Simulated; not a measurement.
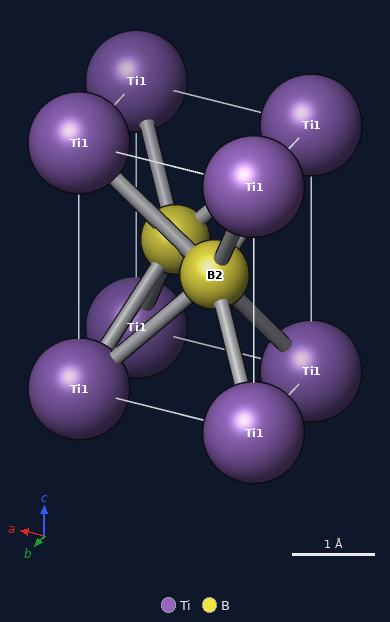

*The input geometry (ball-and-stick view of the cell of the calculation, seen at an oblique angle; atoms are numbered from 1 in the order of the input).*

# Single-point calculation of TiB2

- system: TiB2 (P6/mmm, 3 atoms in the cell)
- method: DFT, PBE, all-electron PAW with datasets made for the crystal, scalar-relativistic, no spin polarisation

It belongs to a series of runs on one base structure; here: volume scaled by 0.94, crystal datasets. Figures and captions count atoms from 1; the log counts them from 0 in places.

## Input
```yaml
crystal:
  lattice:
    - [2.9782506209, 0.0, 0.0]
    - [-1.4891253104, 2.5792406965, 0.0]
    - [0.0, 0.0, 3.1414096722]
  atoms:
    - { symbol: Ti, position: [0.0, 0.0, 0.0] }
    - { symbol: B, position: [0.3333333333, 0.6666666667, 0.5] }
    - { symbol: B, position: [0.6666666667, 0.3333333333, 0.5] }
kpoints:
  mp_grid: { grid: [11, 11, 9] }
scf:
  occupations: { method: fermi_dirac, width: 0.08 }
hamiltonian:
  xc: pbe
  pseudopotentials: { kind: all_electron, datasets: crystal }
output:
  forces: true
  stress: true
  eigenvalues: true
```

Run as:
```bash
dft run input.yaml --threads 1 --pin off --max-ram 3072MiB --backend cpu --events-out ev --progress --plain --runs-dir out
```

## Log
```
hamiltonian.pseudopotentials.datasets: crystal makes datasets for this crystal and solves the spheres of its atoms anew in each pass: cutoff 380.0 eV, the density's 1520.0 eV; recipe ce70c4e77170.33, for an error of 0.50 meV an atom under PBE, 1.5 meV for the cell; an energy difference from a run of another recipe may be off by several times the error for the cell, under r2SCAN by more, where some 0.1 meV an atom stays at smaller errors; B in spheres of 0.857 Å, 3 of its electrons in bands; Ti in spheres of 1.376 Å, 4 of its electrons in bands, 8 on its site; only band paths and densities of states list, in semicore columns, the levels of the semicore shells that are solved separately: 3s of Ti, 3p of Ti
Engine: dft, aarch64-unknown-linux-gnu
Pseudopotentials: kind: all_electron
Pseudopotential: Ti, paw, valence charge 12, recommended cutoff 380 eV (normal), crystal/all_electron/pbe/scalar/gaussian/Ti, Koelling and Harmon's equation, gaussian nucleus
Pseudopotential: B, paw, valence charge 3, recommended cutoff 380 eV (normal), crystal/all_electron/pbe/scalar/gaussian/B, Koelling and Harmon's equation, gaussian nucleus
Functional definition: PBE
  parameter kappa = 0.804
  parameter beta = 0.06672455060314922
  exchange = pbe_x(kappa = kappa, mu = beta*pi^2/3)
  correlation = pbe_c(beta = beta)
Crystal: 3 atoms, lattice volume = 24.131 Å³
Basis set: ecut = 380 eV, 405 PW (Γ), exchange–correlation on 40×40×40 points (8 copies of the dense FFT grid, shifted against one another)
Bands: 9, of which v1, the nominal top of the filled ones, is band 5 counted from 1 (4 counted from 0)
Symmetry: 24 space group operations
Space group: P6/mmm (ITA 191), of the structure as read, at distance tolerance 2.9e-5 Å
k-points: 80 of 1089
Non-local potential: Ti, projectors of the file, l = 0: 1, l = 1: 1, l = 2: 2
Non-local potential: B, projectors of the file, l = 0: 1, l = 1: 1
PAW form: soft (Blöchl's): semilocal exchange-correlation on the pseudo side does not see the compensation charge
PAW one-centre angular grid: Ti, 590 points (default); XC on its mesh's 1951 points in the sphere
PAW one-centre angular grid: B, 110 points (default); XC on its mesh's 1925 points in the sphere
Initial density: superposition of atomic densities (neutral atoms: chi_scale 0, normalization atom)
Initial wavefunctions: pseudopotential atomic-orbital guess
Functional: x = pbe(κ = 0.804, μ = 0.2195149727645171), c = pbe(β = 0.06672455060314922)
iter 1 solved again at ethr=5.61e-2 eV; its pass at ethr=1.00e-1 eV (dr2=5.61e0 eV) is discarded
SCF iter   1: F=—  HF=-24590.427562 eV  |F-HF|=—  |Δ(HF+E_count)|=         —  Δρ=1.30e-1  dr2=6.68e0  ethr=5.61e-2  ⟨swp⟩=2.1  Hψ=4755  notcnv=0
preconditioner: auto → none  [metal: Δε(μ)=0.146 eV  Ē_g=10.228 eV  σ=0.080 eV  W_gap=0.40  n_scr=2 (ndim 8)  ℏωp=23.9 eV  f_vac=0.000  D(μ)=0.29/eV (n_scr^D=0)  sad-step TF]
SCF iter   2: F=—  HF=-24588.858110 eV  |F-HF|=—  |Δ(HF+E_count)|=    1.57e0  Δρ=5.06e-2  dr2=1.06e0  ethr=5.61e-2  ⟨swp⟩=3.2  Hψ=1586  notcnv=0  defer=23
SCF iter   3: F=—  HF=-24588.976741 eV  |F-HF|=—  |Δ(HF+E_count)|=   1.19e-1  Δρ=3.66e-2  dr2=5.05e-1  ethr=1.06e-2  ⟨swp⟩=4.1  Hψ=2419  notcnv=1  defer=2
SCF iter   4: F=—  HF=-24588.886700 eV  |F-HF|=—  |Δ(HF+E_count)|=   9.00e-2  Δρ=2.20e-2  dr2=2.02e-1  ethr=5.05e-3  ⟨swp⟩=4.1  Hψ=2254  notcnv=0
SCF iter   5: F=—  HF=-24588.854659 eV  |F-HF|=—  |Δ(HF+E_count)|=   3.20e-2  Δρ=1.47e-2  dr2=9.31e-2  ethr=2.02e-3  ⟨swp⟩=2.0  Hψ=1999  notcnv=0
SCF iter   6: F=—  HF=-24588.836933 eV  |F-HF|=—  |Δ(HF+E_count)|=   1.77e-2  Δρ=6.12e-3  dr2=1.61e-2  ethr=9.31e-4  ⟨swp⟩=2.2  Hψ=1459  notcnv=0  defer=2
iter 7 solved again at ethr=1.68e-6 eV; its pass at ethr=1.61e-4 eV (dr2=1.68e-4 eV) is discarded
SCF iter   7: F=—  HF=-24588.836175 eV  |F-HF|=—  |Δ(HF+E_count)|=   7.59e-4  Δρ=8.05e-4  dr2=1.43e-4  ethr=1.68e-6  ⟨swp⟩=3.4  Hψ=3883  notcnv=0  defer=1
eigensolver tolerance schedule: the retry pair's looser diagonalisation over-reported the residual by 0.17 of it (diagonalisation noise at 0.17 of the residual, at the tolerance the schedule requests for it); recorded, not acted on — ethr = c·dr2/N_el stays at c = 1.0e-1
SCF iter   8: F=—  HF=-24588.836142 eV  |F-HF|=—  |Δ(HF+E_count)|=   3.31e-5  Δρ=3.24e-4  dr2=3.79e-5  ethr=1.43e-6  ⟨swp⟩=4.0  Hψ=1449  notcnv=0  defer=1
SCF iter   9: F=—  HF=-24588.836137 eV  |F-HF|=—  |Δ(HF+E_count)|=   4.54e-6  Δρ=1.11e-4  dr2=4.75e-6  ethr=3.79e-7  ⟨swp⟩=2.1  Hψ=1150  notcnv=0  defer=1
SCF iter  10: F=—  HF=-24588.836137 eV  |F-HF|=—  |Δ(HF+E_count)|=   1.57e-8  Δρ=2.15e-5  dr2=1.85e-7  ethr=4.75e-8  ⟨swp⟩=3.6  Hψ=1455  notcnv=0  defer=1
SCF iter  11: F=—  HF=-24588.836137 eV  |F-HF|=—  |Δ(HF+E_count)|=   2.30e-8  Δρ=1.11e-5  dr2=4.67e-8  ethr=1.85e-9  ⟨swp⟩=3.7  Hψ=1538  notcnv=0  defer=1
SCF iter  12: F=-24588.836145 eV  HF=-24588.836145 eV  |F-HF|=3.13e-8  |Δ(HF+E_count)|=   8.37e-6  Δρ=1.39e-5  dr2=4.42e-9  ethr=4.67e-10  ⟨swp⟩=3.7  Hψ=1624  notcnv=0  defer=1
SCF 1 converged in 12 iterations: F = -24588.836147 eV  dr2 = 4.42e-9
  Residual-converged pass: ⟨swp⟩=4.7  Hψ=1982  notcnv=0  max |occ|·‖R‖ = 6.4e-6 eV (tolerance 6.5e-6 eV)  dr2=4.49e-9  dr2_onsite=1.95e-8  max |Δocc| = 1.1e-9
  greatest PAW one-centre occupation: 0.253 electrons in one spin orbital (limit 2), on the Ti atom at site 0 (counted from 0), in its partial waves of l = 2
```

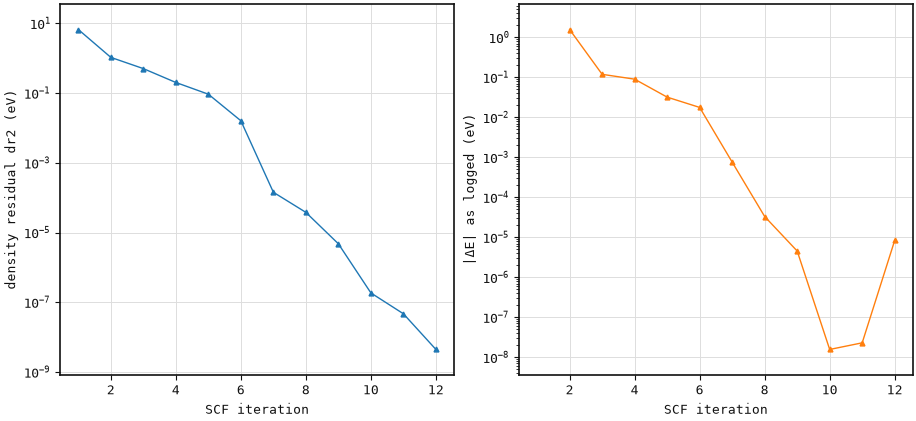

*Convergence of the self-consistent field: density residual dr2 and size of the energy change against the SCF iteration.*

The residual falls at every step.

```
SCF converged after 12 iterations
Free energy (F): -24588.836147 eV
Harris-Foulkes:  -24588.836147 eV  (|F-HF|=3.13e-8)
Internal energy: -24588.829428 eV  (E = F + TS)
E sigma→0 (E₀):  -24588.832787 eV
Entropy (-TS):   -0.006719 eV (-2.240 meV/atom)
Past the cutoff: the bands carry plane waves up to 1.75 times it, of which those up to 1.5 times it add -0.000222 eV an atom, each by itself; the spheres take 0.000098 eV an atom off the energy for waves past 1.75 times it
By the cutoff:   a pressure is off by up to 0.008 GPa (1.2 times the spheres' own share and the shells' term, over an atom's volume, and 0.004 GPa: a bound that held against runs at twice the plane waves)
Past the cutoffs: a stress includes 0.0020 GPa for waves and charges beyond them, in addition to the slope of what the spheres take
In the spheres:  the bands' charges fall short by 1.2e-6 e at most (sound up to 1e-3), those of shells solved beside the bands by 4.3e-7 e (sound up to 5e-4)
Fermi energy:    16.636224 eV
--- Per-component energies (eV) ---
  E_band       = 111.349666
  E_kinetic    = 146.502644
  E_local      = -416.666776  (includes V_loc(G=0)·N_el)
  E_nonlocal   = 26.337685
  E_hartree    = 285.404323
  E_xc         = -119.917456
  E_vxc        = -129.708388  (∫ρ·V_xc dr)
  E_paw        = -25143.097737  (= ΣΔE_a)
  E_vpaw       = -2143.511695  (= ΣTr[D̂ρ^β])
  E_ewald      = -1424.979569
  E_smearing   = -0.006719  (= −TS)
  E_closure    = 2057.587458  (closes the sum)
  Σ components = -24588.836147   (vs F -24588.836147, Δ=0.00e0)
  The terms above E_closure are by the made datasets' own strengths, without shells solved beside the bands.
--- Forces (eV/Å), atoms counted from 1 ---
  atom   1  Ti     0.00000000     0.00000000     0.00000000
  atom   2  B      0.00000000    -0.00000000     0.00000000
  atom   3  B      0.00000000     0.00000000     0.00000000
  max |Σ_I F_I| component: 5.55e-17 eV/Å
--- Stress (GPa, compression-positive) ---
       17.455165       0.000000       0.000000
        0.000000      17.455165       0.000000
        0.000000       0.000000      17.532616
  P = ⅓ Tr σ = 17.4810 GPa (174.810 kbar)
  It holds what live shells' own plane waves past their cutoff add
--- Band table (eV; the first three rows and the last of 80) ---
  k-point 0: bands = ["2.8418", "13.8594", "13.8594", "14.4314", "14.4455", "18.7606", "18.7606", "20.6892", "20.6892"]
  k-point 1: bands = ["3.0223", "12.9591", "13.9991", "13.9991", "15.7594", "18.3046", "18.3046", "20.3738", "20.3738"]
  k-point 2: bands = ["3.5293", "11.4129", "14.4112", "14.4112", "16.9213", "17.4907", "17.4907", "19.5434", "19.5434"]
  k-point 79: bands = ["7.4593", "8.2534", "10.8317", "13.3762", "13.3834", "19.4559", "20.8614", "21.1612", "21.6770"]
  guard bands above this table: 0 of the run's 9 bands, where the rule asks 2: the bands that hold charge and the lowest empty level above them stay in the table. A level can be missing at the table's top as with no guard band: raise scf.n_extra_bands
```

## Summary

```json
{"quantity": "outcome", "value": "converged"}
{"quantity": "space group (tolerance 0.01 Å)", "value": "P6/mmm (191)"}
{"quantity": "electrons in bands (core shells apart)", "value": "10"}
{"quantity": "free energy", "value": "−24588.8361 eV"}
{"quantity": "Fermi energy", "value": "16.636 eV"}
{"quantity": "pressure", "value": "17.48 GPa"}
{"quantity": "largest force (length of the vector)", "value": "under 0.001 eV/Å"}
{"quantity": "hardware", "value": "1 thread of Arm Neoverse V1, 24 GiB of memory available, shared host"}
{"quantity": "wall time", "value": "13 s"}
{"quantity": "peak memory", "value": "0.53 GiB"}
```

## Remarks

The cell is under a pressure of 17.5 GPa at this level, so it is not at its equilibrium volume.
